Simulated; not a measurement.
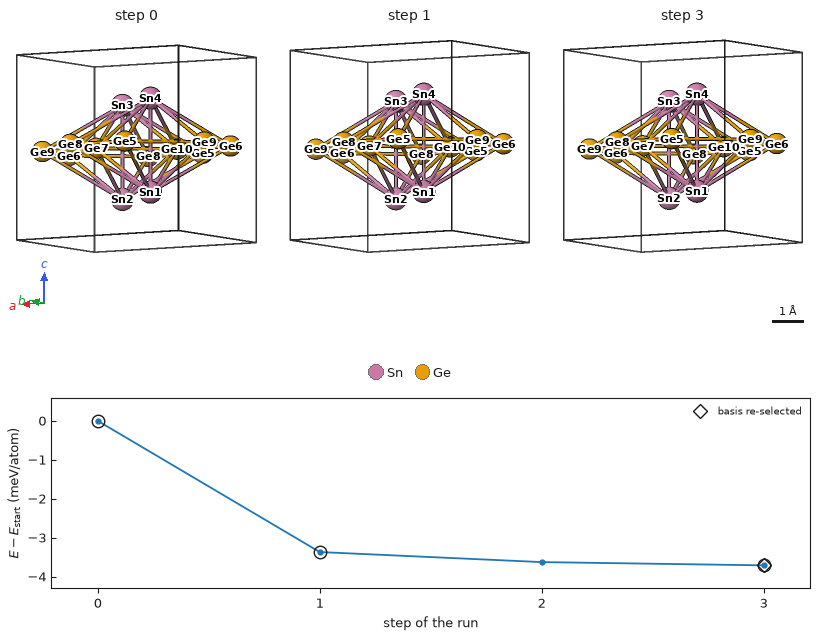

Frames of a relaxation of crystalline Sn₂Ge₃ (a generated structure, set up in P6/mmm), marked on the history of the run. Style: ball-and-stick. Shown: the cell of the calculation, from a free direction.

Level of theory: DFT PBE, scalar-relativistic, plane waves, PAW. Set-up: plane-wave cutoff 420 eV; k-point mesh 6 × 6 × 6; occupations gaussian; smearing width 0.1 eV; no spin polarisation; cell and atoms relaxed; force threshold 0.01 eV/Å; at most 80 steps.

### Describe the path.

Over 2 accepted moves (3 points after the start) the energy falls by 3.7 meV per atom. The largest force component goes from 0.13 to 0.0035 eV/Å. The pressure goes from 0.46 to −0.01 GPa. The SCF was repeated once at an unchanged geometry on a basis and grid sized afresh for the cell, which shifted the energy by 0.1 meV per atom at most. The largest moves relative to the cell, 0.008 Å, are those of Sn1, Sn2, Sn3 and Sn4. Sn2 goes along −c. By element the largest moves are Sn 0.008 Å, Ge 0.007 Å. The volume changes by +1.7 %, with a = b 8.055 → 8.015 Å (−0.5 %), c 6.112 → 6.277 Å (+2.7 %). Near-neighbour distances that change, for instance: Sn1–Sn4 3.102 → 3.202 Å, Sn1–Sn4 (another image) 3.010 → 3.076 Å, Ge5–Ge10 2.667 → 2.647 Å, Sn1–Ge10 3.109 → 3.125 Å. The space group stays P6/mmm (No. 191). Cost: 4 min on 1 thread of Arm Neoverse V1 (shared host), peak memory 0.9 GiB. Energy changes below include the shifts from bases selected anew. From step 0 to 1: Sn atoms move most (0.02 Å), volume +2.0 %, energy −3.4 meV per atom. From step 1 to 3: volume −0.3 %, energy −0.3 meV per atom.

| step | E − E(0), meV/atom | largest force component, eV/Å | pressure, GPa | volume, Å³/atom | note |
| --- | --- | --- | --- | --- | --- |
| 0 | 0.00 | 0.1341 | 0.46 | 34.345 |  |
| 1 | -3.37 | 0.0695 | -0.18 | 35.018 |  |
| 2 | -3.63 | 0.0035 | -0.01 | 34.924 |  |
| 3 | -3.71 | 0.0035 | -0.01 | 34.924 | same geometry, new basis |
